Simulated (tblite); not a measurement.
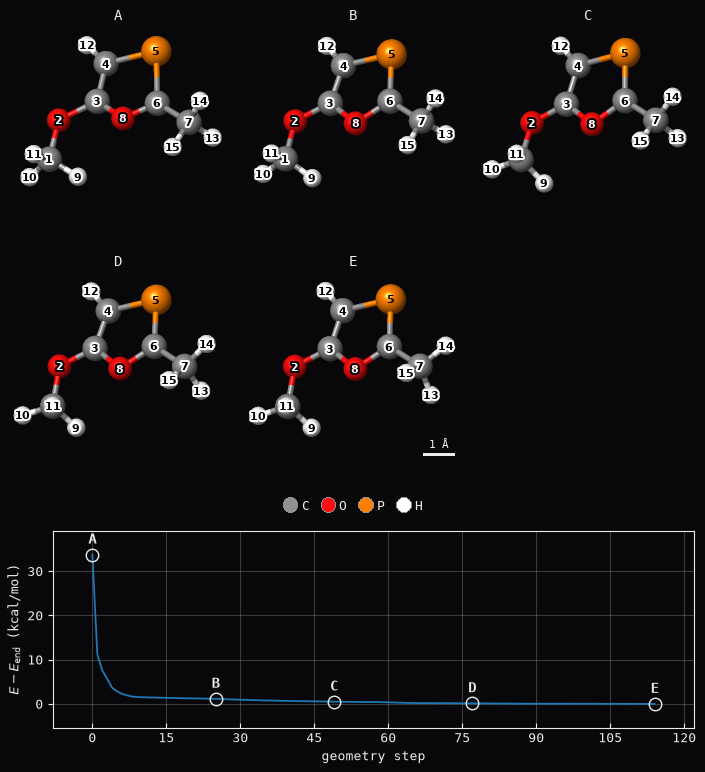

Frames of a relaxation of C₅H₇O₂P, marked on the history of the run. The picture is a ball-and-stick view, seen at a tilt.

These are results of GFN2-xTB geometry optimisation, gas phase (tblite), not measurements. 

Q: Describe the path.

A: After 114 geometry steps the energy has fallen by 33.8 kcal/mol. H15 moves most after the best rigid fit: 0.78 Å. By element the largest moves are H 0.78 Å, P 0.20 Å, O 0.18 Å, C 0.16 Å. Near-neighbour distances that change, for instance: P5–C6 1.928 → 1.711 Å, O2–C3 1.442 → 1.343 Å, C6–O8 1.261 → 1.359 Å, C3–O8 1.253 → 1.338 Å. Among the angles between lasting bonds that change: C3–O8–C6 124.4° → 111.0°, P5–C6–O8 102.4° → 114.7°, C7–C6–O8 126.2° → 116.0°. Groups turn about C6–C7 by about 45°, C1–O2 by about 30°. Cost: 0.51 s on 1 thread of Intel(R) Xeon(R) 6975P-C, on a shared host. From step 0 to 25: O8 moves most (0.19 Å), energy −32.6 kcal/mol. From step 25 to 49: H9 moves most (0.35 Å), energy −0.64 kcal/mol. From step 49 to 77: H13 moves most (0.31 Å), energy −0.38 kcal/mol. From step 77 to 114: H15 moves most (0.27 Å), energy −0.14 kcal/mol.

```tsv
step	E − E(0), kcal/mol
0	0.00
1	-22.52
2	-26.16
3	-28.10
4	-30.08
5	-30.92
6	-31.47
7	-31.80
8	-32.07
9	-32.19
10	-32.24
15	-32.37
21	-32.50
26	-32.64
32	-32.87
37	-33.01
43	-33.13
48	-33.21
54	-33.31
59	-33.36
65	-33.55
70	-33.58
76	-33.61
81	-33.64
87	-33.69
92	-33.70
98	-33.71
103	-33.73
109	-33.75
114	-33.76
```
